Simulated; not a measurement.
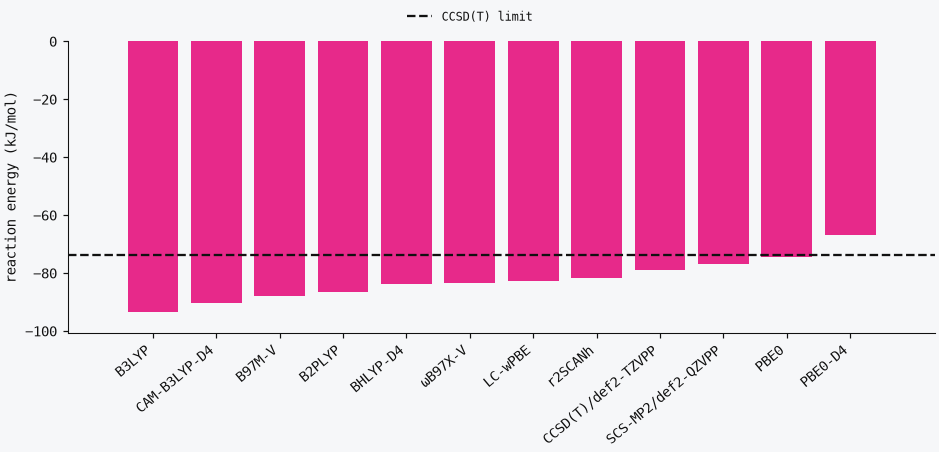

Electronic reaction energy of SiH₄S₄ (S[Si](S)(S)S) + HF (F) → SiH₃S₃F (F[Si](S)(S)S) + H₂S (S) (SMILES in brackets) at several levels (functionals in def2-TZVPP unless a basis is named), isolated molecules at PBE0-D4 triple-zeta geometries, minima by their frequencies, no zero-point or thermal terms. The line is frozen-core CCSD(T) at the basis limit (MP2 extrapolated from triple and quadruple zeta, plus CCSD(T) less MP2 in a smaller set). B2PLYP holds a correlation term that converges slowly with the basis, so part of the distance to the limit is basis error. No dispersion term is added to B3LYP, B2PLYP, LC-wPBE, r2SCANh and PBE0. The distance of CCSD(T)/def2-TZVPP and SCS-MP2/def2-QZVPP to the limit includes basis error. The limit lies 5.2 kJ/mol from CCSD(T)/def2-TZVPP, so the line itself is uncertain by a part of that.

### What do zero-point energy and temperature add?

Zero-point change −3.3 kJ/mol; at 298.15 K and 1 bar the CCSD(T) limit plus thermal terms gives an enthalpy of reaction of −78.6 and a free energy of −80.6 kJ/mol (harmonic PBE0-D4 modes, ideal gas).

### What range do the values span, the line included?

From −93.3 kJ/mol (B3LYP) to −66.8 kJ/mol (PBE0-D4).
